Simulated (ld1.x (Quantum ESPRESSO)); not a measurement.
# Pseudopotential generation for As: TM, PBE

Aim: build the potential from the settings below, then test how well it stands in for the atom: other configurations, scattering, ghost states and the plane-wave cutoff that it needs.

Method: ld1.x (Quantum ESPRESSO) 7.5, PBE, scalar-relativistic.

## Step 1: Settings

Typed settings, in words:

```json
{"element": "arsenic (As, Z = 33)", "type": "norm-conserving Troullier–Martins (Kleinman–Bylander form)", "frozen core": "[Ar]", "valence charge": "15", "reference configuration": "3d10 4s2 4p3", "partial waves": "4p (bound): rc 1.40 bohr; 3d (bound): rc 1.25 bohr; 4s (bound): rc 1.55 bohr", "local potential": "the s channel", "core correction": "not asked for"}
```

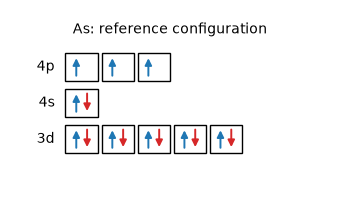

The outer shells as boxes. The arrows follow Hund's rule for the drawing; the calculation itself is spin-unpolarised.

An earlier all-electron run gives the scale for the radii.

All-electron outer shells of the reference configuration (PBE, scalar-relativistic, ld1.x):

| shell | level (eV) | outermost node (bohr) | outermost maximum (bohr) |
| --- | --- | --- | --- |
| 3s | -190.31 | 0.25 | 0.52 |
| 3p | -133.68 | 0.22 | 0.52 |
| 3d | -40.65 | – | 0.47 |
| 4s | -14.49 | 0.73 | 1.61 |
| 4p | -5.19 | 0.78 | 2.00 |

## Step 2: The generation run

As.in

```
 &input
   title='As', zed=33., rel=1, dft='PBE', iswitch=3,
   config='[Ar] 3d10 4s2 4p3',
   nld=3, rlderiv=1.70, eminld=-5.0, emaxld=5.0, deld=0.02
 /
 &inputp
   pseudotype=2, tm=.true., lloc=0,
   nlcc=.false.,
   file_pseudopw='As.UPF', file_wfcaegen='ae.wfc', file_wfcncgen='nc.wfc', file_beta='beta', file_chi='chi'
 /
3
4P  2  1   3.00   0.00  1.40  1.40  0.0
3D  3  2  10.00   0.00  1.25  1.25  0.0
4S  1  0   2.00   0.00  1.55  1.55  0.0
 &test
   configts(1)='3d10 4s2 4p3'
 /
```

Command:

```console
$ ld1.x < As.in > As.out
```

Output in As.out (without the banner and most projector matrices):

```text
     Program LD1 v.7.5
     --------------------------- All-electron run ----------------------------

     As
     scalar relativistic calculation

     atomic number is 33.00
     dft =PBE   lsd =0 sic =0 latt =0  beta=0.20 tr2=1.0E-14
     Exchange-correlation= PBE
                           (   1   4   3   4   0   0   0)
     mesh =1209 r(mesh) =  99.83237 a.u. xmin = -7.00 dx = 0.01250
     1 Ry =  13.60569312 eV, c = 137.03599908

     n l     nl                  e(Ry)          e(Ha)          e(eV)
     1 0     1S 1( 2.00)      -861.3695      -430.6848    -11719.5295
     2 0     2S 1( 2.00)      -109.2749       -54.6374     -1486.7602
     2 1     2P 1( 6.00)       -95.8167       -47.9084     -1303.6530
     3 0     3S 1( 2.00)       -13.9872        -6.9936      -190.3057
     3 1     3P 1( 6.00)        -9.8251        -4.9126      -133.6776
     3 2     3D 1(10.00)        -2.9874        -1.4937       -40.6457
     4 0     4S 1( 2.00)        -1.0653        -0.5326       -14.4939
     4 1     4P 1( 3.00)        -0.3818        -0.1909        -5.1949

     final scf error:  5.2E-15 reached in  40 iterations

     Etot =   -4521.616832 Ry,   -2260.808416 Ha,  -61519.731037 eV

     Ekin =    4608.673546 Ry,    2304.336773 Ha,   62704.197967 eV
     Encl =  -10898.739009 Ry,   -5449.369505 Ha, -148284.898385 eV
     Eh   =    1935.664236 Ry,     967.832118 Ha,   26336.053587 eV
     Exc  =    -167.215605 Ry,     -83.607802 Ha,   -2275.084206 eV

     normalization and overlap integrals

     s(1S/1S) =  1.000000  <r> =   0.0455  <r2> =    0.0028  r(max) =   0.0296
     s(2S/2S) =  1.000000  <r> =   0.2028  <r2> =    0.0485  r(max) =   0.1701
     s(2P/2P) =  1.000000  <r> =   0.1772  <r2> =    0.0385  r(max) =   0.1358
     s(3S/3S) =  1.000000  <r> =   0.5983  <r2> =    0.4125  r(max) =   0.5239
     s(3P/3P) =  1.000000  <r> =   0.6172  <r2> =    0.4477  r(max) =   0.5239
     s(3D/3D) =  1.000000  <r> =   0.6783  <r2> =    0.5823  r(max) =   0.4740
     s(4S/4S) =  1.000000  <r> =   1.9394  <r2> =    4.3371  r(max) =   1.6136
     s(4P/4P) =  1.000000  <r> =   2.5548  <r2> =    7.7624  r(max) =   1.9957

     ------------------------ End of All-electron run ------------------------

     --------------------- Generating NC pseudopotential ---------------------

      Generating local pot.: lloc=0, matching radius rcloc =   1.5500

      Wfc   4P  rcut= 1.389  Using Troullier-Martins method

      Wfc   3D  rcut= 1.257  Using Troullier-Martins method

     ------------------- End of pseudopotential generation -------------------

     [... the all-electron block is printed once more ...]


     Computing logarithmic derivative in   1.70704
     Computing logarithmic derivative in   1.70704
     Computing the partial wave expansion
       no projector for channel:   0
     R is outside the sphere for l=    1 j= 0.00
     R is outside the sphere for l=    2 j= 0.00

     ---------------------- Testing the pseudopotential ----------------------

     As
     scalar relativistic calculation

     atomic number is 33.00   valence charge is 15.00
     dft =PBE   lsd =0 sic =0 latt =0  beta=0.20 tr2=1.0E-14
     mesh =1209 r(mesh) =  99.83237 xmin = -7.00 dx = 0.01250

     n l     nl             e AE (Ry)        e PS (Ry)    De AE-PS (Ry)
     3 2     3D   1(10.00)       -2.98741       -2.98742        0.00001
     1 0     4S   1( 2.00)       -1.06528       -1.06529        0.00001
     2 1     4P   1( 3.00)       -0.38182       -0.38181       -0.00001

     eps = 8.1E-15  iter = 30

     Etot =   -4521.616832 Ry,   -2260.808416 Ha,  -61519.731037 eV
     Etotps =  -212.790529 Ry,    -106.395265 Ha,   -2895.162643 eV

     Ekin =     244.841037 Ry,     122.420518 Ha,    3331.232012 eV
     Encl =    -319.705195 Ry,    -159.852597 Ha,   -4349.810769 eV
     Ehrt =     187.012557 Ry,      93.506278 Ha,    2544.435455 eV
     Ecxc =     -24.771311 Ry,     -12.385656 Ha,    -337.030860 eV
     Epseu=    -300.167617 Ry,    -150.083808 Ha,   -4083.988481 eV

     ---------------------- End of pseudopotential test ----------------------
```

It took 1.8 s on 1 thread of Neoverse-V1, shared host. (Generation and the later configuration tests together.)

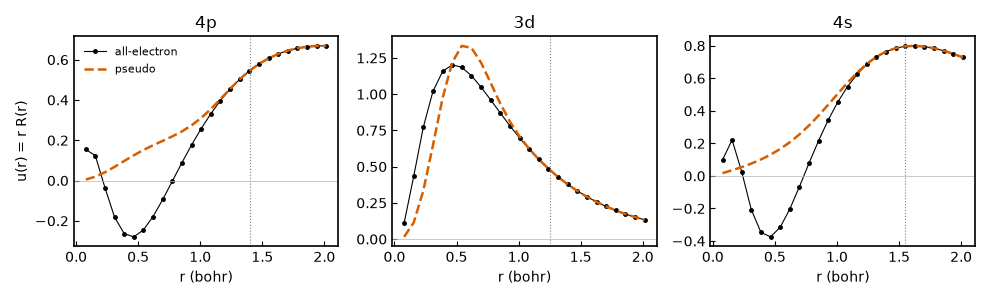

Bound waves of the atom and their pseudo partners (4p, 3d, 4s), with the matching radii dotted. The curves join 26 sampled radii, too few to resolve the innermost nodes.

## Step 3: Testing the new file in other configurations

As.test.in

```
 &input
   title='As', zed=33., rel=1, dft='PBE', iswitch=2,
   config='[Ar] 3d10 4s2 4p3'
 /
 &test
   file_pseudo='As.UPF', nconf=8,
   configts(1)='3d10 4s2 4p3',
   configts(2)='3d10 4s2 4p2',
   configts(3)='3d10 4s2 4p1',
   configts(4)='3d10 4s2 4p0',
   configts(5)='3d10 4s1 4p3',
   configts(6)='3d9 4s2 4p4',
   configts(7)='3d10 4s1 4p4',
   configts(8)='3d10 4s2 4p3.3'
 /
```

Command:

```console
$ ld1.x < As.test.in > As.test.out
```

As.test.out, the pseudopotential blocks, each with the warnings that came before it:

```text
     ---------------------- Testing the pseudopotential ----------------------

     As
     scalar relativistic calculation

     atomic number is 33.00   valence charge is 15.00
     dft =PBE   lsd =0 sic =0 latt =0  beta=0.20 tr2=1.0E-14
     mesh =1209 r(mesh) =  99.83237 xmin = -7.00 dx = 0.01250

     n l     nl             e AE (Ry)        e PS (Ry)    De AE-PS (Ry)
     3 2     3D   1(10.00)       -2.98741       -2.98742        0.00001
     1 0     4S   1( 2.00)       -1.06528       -1.06529        0.00001
     2 1     4P   1( 3.00)       -0.38182       -0.38181       -0.00001

     eps = 9.6E-15  iter = 27

     Etot =   -4521.616832 Ry,   -2260.808416 Ha,  -61519.731037 eV
     Etotps =  -212.790529 Ry,    -106.395265 Ha,   -2895.162641 eV

     Ekin =     244.841037 Ry,     122.420518 Ha,    3331.232013 eV
     Encl =    -319.705195 Ry,    -159.852597 Ha,   -4349.810768 eV
     Ehrt =     187.012557 Ry,      93.506278 Ha,    2544.435454 eV
     Ecxc =     -24.771311 Ry,     -12.385656 Ha,    -337.030860 eV
     Epseu=    -300.167617 Ry,    -150.083808 Ha,   -4083.988479 eV

     ---------------------- End of pseudopotential test ----------------------

     ---------------------- Testing the pseudopotential ----------------------

     As
     scalar relativistic calculation

     atomic number is 33.00   valence charge is 15.00
     dft =PBE   lsd =0 sic =0 latt =0  beta=0.20 tr2=1.0E-14
     mesh =1209 r(mesh) =  99.83237 xmin = -7.00 dx = 0.01250

     n l     nl             e AE (Ry)        e PS (Ry)    De AE-PS (Ry)
     3 2     3D   1(10.00)       -3.70427       -3.70262       -0.00165
     1 0     4S   1( 2.00)       -1.71657       -1.71650       -0.00007
     2 1     4P   1( 2.00)       -0.98044       -0.98036       -0.00008

     eps = 7.0E-15  iter = 20

     Etot =   -4520.944389 Ry,   -2260.472195 Ha,  -61510.581986 eV
     Etotps =  -212.118020 Ry,    -106.059010 Ha,   -2886.012683 eV
     dEtot_ae =       0.672443 Ry
     dEtot_ps =       0.672509 Ry,   Delta E=      -0.000067 Ry

     Ekin =     244.546156 Ry,     122.273078 Ha,    3327.219949 eV
     Encl =    -308.950733 Ry,    -154.475367 Ha,   -4203.488865 eV
     Ehrt =     176.912691 Ry,      88.456345 Ha,    2407.019780 eV
     Ecxc =     -24.262502 Ry,     -12.131251 Ha,    -330.108158 eV
     Epseu=    -300.363631 Ry,    -150.181816 Ha,   -4086.655389 eV

     ---------------------- End of pseudopotential test ----------------------

     ---------------------- Testing the pseudopotential ----------------------

     As
     scalar relativistic calculation

     atomic number is 33.00   valence charge is 15.00
     dft =PBE   lsd =0 sic =0 latt =0  beta=0.20 tr2=1.0E-14
     mesh =1209 r(mesh) =  99.83237 xmin = -7.00 dx = 0.01250

     n l     nl             e AE (Ry)        e PS (Ry)    De AE-PS (Ry)
     3 2     3D   1(10.00)       -4.55237       -4.54713       -0.00524  !
     1 0     4S   1( 2.00)       -2.45831       -2.45773       -0.00057
     2 1     4P   1( 1.00)       -1.66610       -1.66552       -0.00059

     eps = 6.9E-15  iter = 16

     Etot =   -4519.627442 Ry,   -2259.813721 Ha,  -61492.664003 eV
     Etotps =  -210.801143 Ry,    -105.400571 Ha,   -2868.095658 eV
     dEtot_ae =       1.989390 Ry
     dEtot_ps =       1.989387 Ry,   Delta E=       0.000004 Ry

     Ekin =     244.144163 Ry,     122.072082 Ha,    3321.750563 eV
     Encl =    -296.249767 Ry,    -148.124884 Ha,   -4030.683421 eV
     Ehrt =     165.779904 Ry,      82.889952 Ha,    2255.550503 eV
     Ecxc =     -23.675613 Ry,     -11.837806 Ha,    -322.123118 eV
     Epseu=    -300.799831 Ry,    -150.399915 Ha,   -4092.590185 eV

     ---------------------- End of pseudopotential test ----------------------

     Warning: n=3, l=2 expected 0 nodes, found 1
     ---------------------- Testing the pseudopotential ----------------------

     As
     scalar relativistic calculation

     atomic number is 33.00   valence charge is 15.00
     dft =PBE   lsd =0 sic =0 latt =0  beta=0.20 tr2=1.0E-14
     mesh =1209 r(mesh) =  99.83237 xmin = -7.00 dx = 0.01250

     n l     nl             e AE (Ry)        e PS (Ry)    De AE-PS (Ry)
     3 2     3D   1(10.00)       -5.50623       -5.49430       -0.01193  !
     1 0     4S   1( 2.00)       -3.26556       -3.26285       -0.00271
     2 1     4P   1( 0.00)       -2.41608       -2.41322       -0.00285

     eps = 1.4E-15  iter = 18

     Etot =   -4517.591313 Ry,   -2258.795657 Ha,  -61464.961066 eV
     Etotps =  -208.766191 Ry,    -104.383096 Ha,   -2840.408734 eV
     dEtot_ae =       4.025519 Ry
     dEtot_ps =       4.024338 Ry,   Delta E=       0.001181 Ry

     Ekin =     243.678468 Ry,     121.839234 Ha,    3315.414460 eV
     Encl =    -282.002153 Ry,    -141.001077 Ha,   -3836.834760 eV
     Ehrt =     154.133755 Ry,      77.066877 Ha,    2097.096570 eV
     Ecxc =     -23.055321 Ry,     -11.527661 Ha,    -313.683627 eV
     Epseu=    -301.520940 Ry,    -150.760470 Ha,   -4102.401376 eV

     ---------------------- End of pseudopotential test ----------------------

     ---------------------- Testing the pseudopotential ----------------------

     As
     scalar relativistic calculation

     atomic number is 33.00   valence charge is 15.00
     dft =PBE   lsd =0 sic =0 latt =0  beta=0.20 tr2=1.0E-14
     mesh =1209 r(mesh) =  99.83237 xmin = -7.00 dx = 0.01250

     n l     nl             e AE (Ry)        e PS (Ry)    De AE-PS (Ry)
     3 2     3D   1(10.00)       -3.82638       -3.82443       -0.00195
     1 0     4S   1( 1.00)       -1.78309       -1.78279       -0.00030
     2 1     4P   1( 3.00)       -1.03360       -1.03352       -0.00008

     eps = 7.0E-15  iter = 27

     Etot =   -4520.201533 Ry,   -2260.100767 Ha,  -61500.474919 eV
     Etotps =  -211.375222 Ry,    -105.687611 Ha,   -2875.906409 eV
     dEtot_ae =       1.415299 Ry
     dEtot_ps =       1.415307 Ry,   Delta E=      -0.000008 Ry

     Ekin =     245.401175 Ry,     122.700588 Ha,    3338.853085 eV
     Encl =    -307.130492 Ry,    -153.565246 Ha,   -4178.723222 eV
     Ehrt =     175.427931 Ry,      87.713966 Ha,    2386.818600 eV
     Ecxc =     -24.162073 Ry,     -12.081037 Ha,    -328.741753 eV
     Epseu=    -300.911764 Ry,    -150.455882 Ha,   -4094.113118 eV

     ---------------------- End of pseudopotential test ----------------------

     ---------------------- Testing the pseudopotential ----------------------

     As
     scalar relativistic calculation

     atomic number is 33.00   valence charge is 15.00
     dft =PBE   lsd =0 sic =0 latt =0  beta=0.20 tr2=1.0E-14
     mesh =1209 r(mesh) =  99.83237 xmin = -7.00 dx = 0.01250

     n l     nl             e AE (Ry)        e PS (Ry)    De AE-PS (Ry)
     3 2     3D   1( 9.00)       -3.77219       -3.86407        0.09188  !
     1 0     4S   1( 2.00)       -1.23125       -1.23134        0.00008
     2 1     4P   1( 4.00)       -0.47511       -0.47373       -0.00138

     eps = 8.1E-15  iter = 27

     Etot =   -4518.669653 Ry,   -2259.334826 Ha,  -61479.632622 eV
     Etotps =  -209.796016 Ry,    -104.898008 Ha,   -2854.420211 eV
     dEtot_ae =       2.947179 Ry
     dEtot_ps =       2.994513 Ry,   Delta E=      -0.047334 Ry

     Ekin =     229.781222 Ry,     114.890611 Ha,    3126.332786 eV
     Encl =    -314.742294 Ry,    -157.371147 Ha,   -4282.287059 eV
     Ehrt =     177.672087 Ry,      88.836044 Ha,    2417.351894 eV
     Ecxc =     -23.569519 Ry,     -11.784759 Ha,    -320.679641 eV
     Epseu=    -278.937512 Ry,    -139.468756 Ha,   -3795.138191 eV

     ---------------------- End of pseudopotential test ----------------------

     ---------------------- Testing the pseudopotential ----------------------

     As
     scalar relativistic calculation

     atomic number is 33.00   valence charge is 15.00
     dft =PBE   lsd =0 sic =0 latt =0  beta=0.20 tr2=1.0E-14
     mesh =1209 r(mesh) =  99.83237 xmin = -7.00 dx = 0.01250

     n l     nl             e AE (Ry)        e PS (Ry)    De AE-PS (Ry)
     3 2     3D   1(10.00)       -3.10880       -3.10813       -0.00067
     1 0     4S   1( 1.00)       -1.12970       -1.12948       -0.00023
     2 1     4P   1( 4.00)       -0.42908       -0.42907       -0.00001

     eps = 8.4E-15  iter = 36

     Etot =   -4520.924689 Ry,   -2260.462344 Ha,  -61510.313946 eV
     Etotps =  -212.098432 Ry,    -106.049216 Ha,   -2885.746184 eV
     dEtot_ae =       0.692143 Ry
     dEtot_ps =       0.692097 Ry,   Delta E=       0.000047 Ry

     Ekin =     245.655843 Ry,     122.827921 Ha,    3342.318012 eV
     Encl =    -317.891506 Ry,    -158.945753 Ha,   -4325.134280 eV
     Ehrt =     185.511694 Ry,      92.755847 Ha,    2524.015183 eV
     Ecxc =     -24.678209 Ry,     -12.339105 Ha,    -335.764142 eV
     Epseu=    -300.696254 Ry,    -150.348127 Ha,   -4091.180957 eV

     ---------------------- End of pseudopotential test ----------------------

     ---------------------- Testing the pseudopotential ----------------------

     As
     scalar relativistic calculation

     atomic number is 33.00   valence charge is 15.00
     dft =PBE   lsd =0 sic =0 latt =0  beta=0.20 tr2=1.0E-14
     mesh =1209 r(mesh) =  99.83237 xmin = -7.00 dx = 0.01250

     n l     nl             e AE (Ry)        e PS (Ry)    De AE-PS (Ry)
     3 2     3D   1(10.00)       -2.80484       -2.80507        0.00023
     1 0     4S   1( 2.00)       -0.89417       -0.89417        0.00001
     2 1     4P   1( 3.30)       -0.22500       -0.22499       -0.00001

     eps = 8.2E-15  iter = 28

     Etot =   -4521.707525 Ry,   -2260.853762 Ha,  -61520.964971 eV
     Etotps =  -212.881232 Ry,    -106.440616 Ha,   -2896.396711 eV
     dEtot_ae =      -0.090693 Ry
     dEtot_ps =      -0.090702 Ry,   Delta E=       0.000010 Ry

     Ekin =     244.900840 Ry,     122.450420 Ha,    3332.045670 eV
     Encl =    -322.446045 Ry,    -161.223022 Ha,   -4387.101935 eV
     Ehrt =     189.711362 Ry,      94.855681 Ha,    2581.154577 eV
     Ecxc =     -24.899552 Ry,     -12.449776 Ha,    -338.775667 eV
     Epseu=    -300.147837 Ry,    -150.073918 Ha,   -4083.719356 eV

     ---------------------- End of pseudopotential test ----------------------
```

Energies count from the reference configuration 3d10 4s2 4p3; the error is all-electron less pseudo. A star marks tests that logged a warning.

| valence configuration | charge | ΔE all-electron (eV) | error AE − PS (meV) |
| --- | --- | --- | --- |
| 3d10 4s2 4p2 | +1 | 9.149 | -0.9 |
| 3d10 4s2 4p1 | +2 | 27.067 | +0.1 |
| 3d10 4s2 4p0 * | +3 | 54.770 | +16 |
| 3d10 4s1 4p3 | +1 | 19.256 | -0.1 |
| 3d9 4s2 4p4 | 0 | 40.098 | -644 |
| 3d10 4s1 4p4 | 0 | 9.417 | +0.6 |
| 3d10 4s2 4p3.3 | -0.3 | -1.234 | +0.1 |

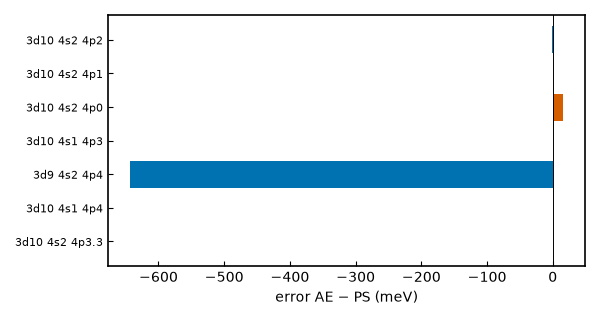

Error of the potential in each test configuration.

## Step 4: Does it scatter like the atom?

Taken from the files of the generation run. The phase is arctan(r·u′/u) with u = r·R, unwrapped, with energies in Ry. A pole is an energy at which the radial function vanishes at the test radius. The pseudo phase is shifted by a multiple of π to meet the all-electron one at the reference energy. Levels narrower than the energy grid can be missing from the poles. The last column is the largest difference on the grid between −1 and +1 Ry.

```tsv
channel	radius (bohr)	reference (Ry)	poles AE	poles PS	window around the reference with phases within 0.05 rad (Ry)	largest difference near zero (rad)
s	1.71	-1.07	3.92	3.53	the whole range	0.008
p	1.71	-0.38	none	none	the whole range	0.002
d	1.71	-2.99	-2.80	-2.79	below -0.3	0.131
```

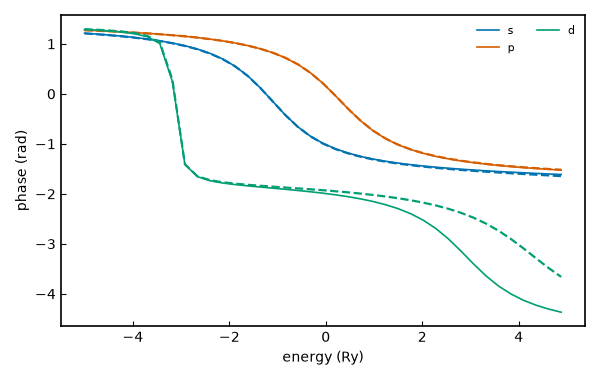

All-electron (solid) and pseudo (dashed) phases against energy.

## Step 5: Cutoff and ghost test in a Bessel basis

This step uses the generator's waves and projectors in a separate script. Basis: spherical Bessel functions vanishing at 20 bohr, q² up to the cutoff; potential fixed at the reference.

All-electron valence levels (Ry): 4p -0.3818, 3d -2.9874, 4s -1.0653. The lowest levels of each channel (Ry) by cutoff; the last column sums, over occupied levels, occupation times the distance from the level at 400 Ry. A positive value at high cutoff is not a bound level.

| cutoff (Ry) | p #1 | p #2 | d #1 | s #1 | f #1 | Σ f·Δε (mRy) |
| --- | --- | --- | --- | --- | --- | --- |
| 8 | -0.3729 | 0.0264 | 0.0597 | -0.9737 | 0.1127 | 30681.2 |
| 25 | -0.5271 | 0.0199 | 0.0595 | -1.0584 | 0.1127 | 30918.6 |
| 50 | -12.7122 | -0.3792 | 0.0579 | -1.0650 | 0.1127 | 30461.5 |
| 100 | -13.4940 | -0.3817 | -2.4398 | -1.0653 | 0.1127 | 5476.9 |
| 180 | -13.5483 | -0.3818 | -2.9859 | -1.0653 | 0.1127 | 14.8 |
| 200 | -13.5542 | -0.3818 | -2.9865 | -1.0653 | 0.1127 | 8.9 |
| 400 | -13.5713 | -0.3818 | -2.9874 | -1.0653 | 0.1127 | 0.0 |

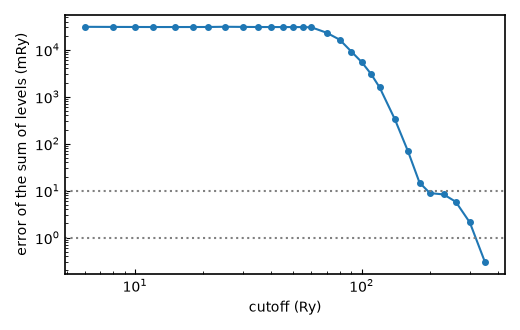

Occupation-weighted error of the valence levels against the cutoff; the dotted lines mark 10 and 1 mRy.

The sum stays within 10 mRy from 200 Ry and within 1 mRy only somewhere over 300 Ry. The sum leaves out empty levels, which can need more. Ghost test: ghost state, bound below the all-electron valence or empty levels of the same l: p at -184.6 eV.

## Step 6: What came out

| quantity | value |
| --- | --- |
| cutoffs for 10 and 1 mRy, occupied levels | 200 Ry and over 300 Ry |
| bound ghosts | p at -184.65 eV |
| largest test error (AE − PS) | -644 meV, for 3d9 4s2 4p4 |
| largest phase difference near zero energy, channels read | 0.131 rad |

It has a bound ghost (p), a state that the atom doesn't have, and that rules the file out. The worst unpolarised test, 3d9 4s2 4p4, is off by 644 meV on 40.1 eV; by total energies transferability rates as poor. It counts as very hard, with 200 Ry needed at the looser tolerance. The tighter tolerance needs over 300 Ry, and converged work needs a cutoff nearer that. The slowest occupied level is 3d: taken alone it needs 200 Ry to come within 1 mRy, against 60 Ry for 4p. Near zero energy the largest phase difference among the channels read is 0.13 rad, in the d channel. All of this concerns the isolated atom, not yet a solid.
